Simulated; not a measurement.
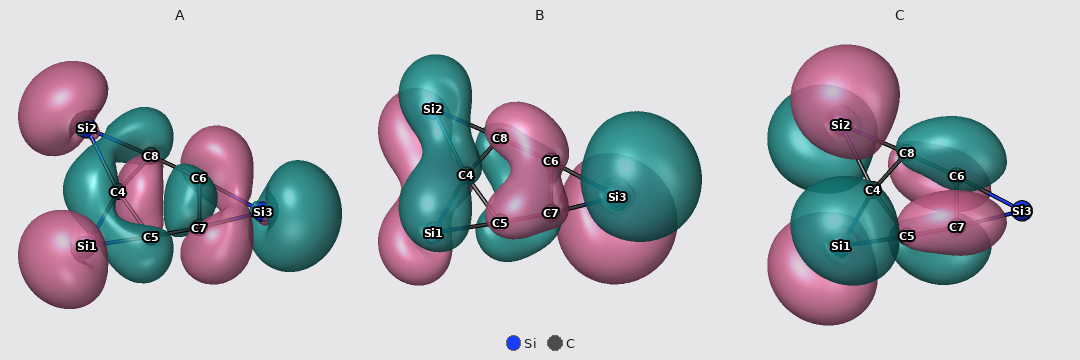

Figure. C5Si3 (triplet). Three frontier orbitals at ±0.06 Å⁻³ᐟ² (teal and pink are the two phases), in no order.

Geometry: PBE-D4/def2-SVP.

All numbers below come from an electronic-structure code, UKS PBE0-D4/def2-TZVP.

Input

```
crystal:
  periodic: [false, false, false]
  atoms:
    - {symbol: Si, position_ang: [-2.509695, 0.531898, 0.155004]}
    - {symbol: Si, position_ang: [0.360303, 2.537559, 0.191072]}
    - {symbol: Si, position_ang: [1.631162, -2.329404, -0.262599]}
    - {symbol: C, position_ang: [-0.597515, 0.853288, 0.096178]}
    - {symbol: C, position_ang: [-1.083224, -0.553018, 0.003016]}
    - {symbol: C, position_ang: [1.255109, -0.513398, -0.097700]}
    - {symbol: C, position_ang: [0.052445, -1.353865, -0.112821]}
    - {symbol: C, position_ang: [0.891416, 0.826930, 0.027841]}
basis:
  gaussian: {orbitals: def2-TZVP, initial_orbitals: start.molden}
magnetization: {spin_polarized: true, initial_magnetization: 2}
hamiltonian: {xc: pbe0, dispersion: d4}
scf: {omitted_lower_state_checks: [starts]}
output: {orbitals: {seedname: orbitals}}
```

Command:

```sh
dft run in.yaml --threads 4 --pin off --events-out ev --progress --plain --max-ram 8704MiB
```

Q: Order the three orbitals by energy and name them. All are α orbitals.

A: A is the HOMO−1 (α) (−6.58 eV). Its weight (Hirshfeld) is mainly on Si3 (about 20 %), C6 (about 15 %), C7 (about 15 %), Si1 (about 15 %), Si2 (about 15 %) and C4 (about 10 %); it is symmetric in the molecular plane (an in-plane orbital: σ, lone-pair or in-plane π type). B is the HOMO (α) (−4.13 eV). Its weight (Hirshfeld) is mainly on Si3 (about 60 %), Si1 (about 10 %) and Si2 (about 10 %); it changes sign across the molecular plane (π type). C is the LUMO (α) (−2.77 eV). It lies mainly on Si1 (about 35 %), Si2 (about 35 %), C7 (about 10 %) and C6 (about 10 %); it changes sign across the molecular plane (π type); π-antibonding (a node) across C6–C7.

Q: What is the gap between the highest occupied and lowest empty α orbitals?

A: 1.36 eV between the orbital energies.

Run time: the PBE0-D4/def2-TZVP single point behind this (8 atoms in its input) needed 21 s (wall time) on 4 threads of Arm Neoverse V1. The host was shared with other jobs. The program was a development build.
